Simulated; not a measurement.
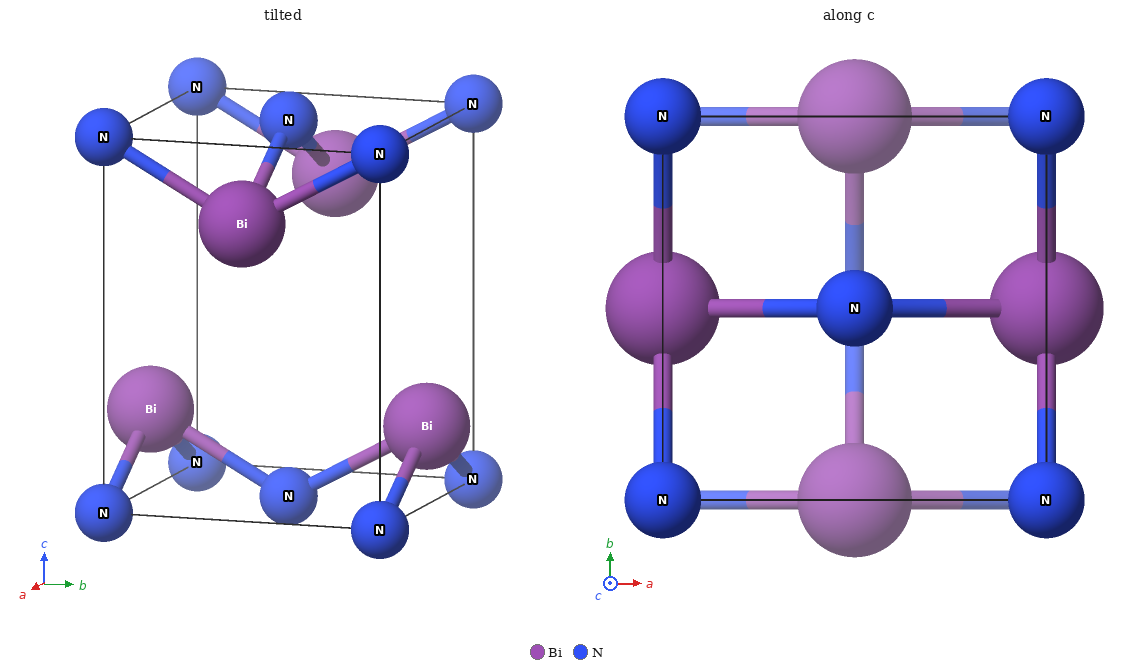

The image is a ball-and-stick drawing of a crystal, viewed slightly off an axis and along the c axis. The edges of the conventional unit cell are marked.

BiN, space group P4/nmm (No. 129), a = 4.052 Å, b = 4.052 Å, c = 5.312 Å, α = 90.00°, β = 90.00°, γ = 90.00°. The model was built from a structure type filled with these elements by a generator (whether the compound takes this form wasn't checked). Earlier steps of the study, as a rule a relaxation of our own, may have changed the cell and positions, so they can lie some per cent off the listed ones. It went into a calculation with the program.

This one geometry was computed with an electronic-structure code (DFT, plane waves, PAW) at four levels of theory: r2SCAN, PBEsol, LDA and PBE with spin-orbit coupling.

Question: Which level gives the highest pressure at this volume, and what does that say about its equilibrium volume?

Answer: Highest: PBE with spin-orbit coupling (0.6 GPa), which points to the largest equilibrium volume. Lowest, with the smallest volume: LDA (-5.2 GPa). Levels within 0.5 GPa of each other can't be told apart.

Question: How does the band gap change with the level of theory?

Answer: All levels give a metal, though semilocal functionals underestimate gaps and can close a small one.

Question: Collect the results in a table.

Answer:
| level | cutoff (eV) | k-mesh of the run's cell | gap (eV) | pressure (GPa) |
| --- | --- | --- | --- | --- |
| r2SCAN | 500 | 8×8×6 | metal | -2.9 |
| PBEsol | 420 | 8×8×6 | metal | -3.2 |
| LDA | 420 | 8×8×6 | metal | -5.2 |
| PBE with spin-orbit coupling | 420 | 8×8×6 | metal | 0.6 |

Gaps are taken on the k-mesh, the band path or extra points of each run.

Wall time of the runs with 4 atoms in the input: PBEsol single point, 3.5 s; LDA single point, 3.6 s; r2SCAN single point, 8.3 s; PBE single point with spin-orbit coupling, 33 s. They ran on 2 threads of Arm Neoverse V2. Launch command: `dft run input.yaml --threads 2 --pin off --max-ram 2662MiB --backend cpu --events-out ev --progress --plain --runs-dir out`. The times give a sense of scale, and aren't a controlled comparison. The hosts were shared with other jobs. The program was a development build.
